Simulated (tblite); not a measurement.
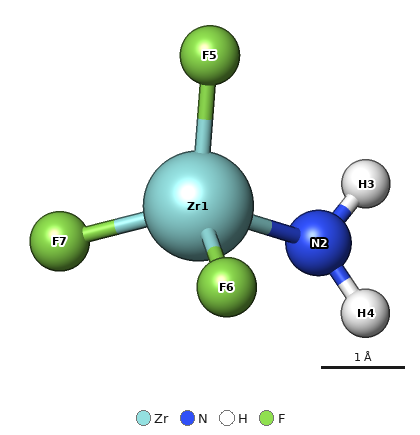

**Figure 1.** The input geometry (ball-and-stick view, seen at a tilt; atoms are numbered from 1 in the order of the input). Sticks mark near contacts. Bond lengths as drawn: F–Zr 1.86 Å, H–N 1.03 Å and N–Zr 2.00 Å.

**ZrNH2F3: relaxed scan**

System: ZrNH2F3 (Zr(NH2)F3).
Method: GFN2-xTB relaxed scan under a harmonic restraint, gas phase (tblite 0.8.0).

## Input file
```
{"job": {"xc": "GFN2-xTB", "basis": "xTB", "coordinate": [["t", [4, 0, 1, 2], 0.16666666666666666], ["t", [4, 0, 1, 3], 0.16666666666666666], ["t", [5, 0, 1, 2], 0.16666666666666666], ["t", [5, 0, 1, 3], 0.16666666666666666], ["t", [6, 0, 1, 2], 0.16666666666666666], ["t", [6, 0, 1, 3], 0.16666666666666666]], "kind": "drive"}, "charge": 0, "multiplicity": 1}
Zr    -0.025493    -0.059105    -0.774062
N     -0.045232    -0.101209     1.225964
H      0.807669    -0.222083     1.784912
H     -0.711672     0.440638     1.788834
F      1.765077    -0.016233    -1.275235
F     -0.899756     1.503858    -1.273755
F     -0.887259    -1.540952    -1.503745
```

The first line tells a small driver script what to run in tblite; the rest is the geometry in Å.

Machine: 1 CPU thread, shared host.

Launch command:
```bash
OMP_NUM_THREADS=1 python <driver script> task.json out
```

## Log
```
point  coordinate     E/eV
  0     21.200     -545.61200
  1     36.200     -545.61046
  2     51.300     -545.60907
  3     66.300     -545.60890
  4     81.300     -545.60975
  5     96.300     -545.61128
  6    111.300     -545.61253
  7    126.300     -545.61274
  8    141.300     -545.61193
  9    156.200     -545.61047
 10    171.200     -545.60925
 11    186.300     -545.60882
```

## Summary

| quantity | value |
| --- | --- |
| outcome | converged |
| wall time | 0.57 s |
| peak memory | 0.18 GiB |

Hardware used: one thread of Arm Neoverse V2. The machine was shared with other jobs.
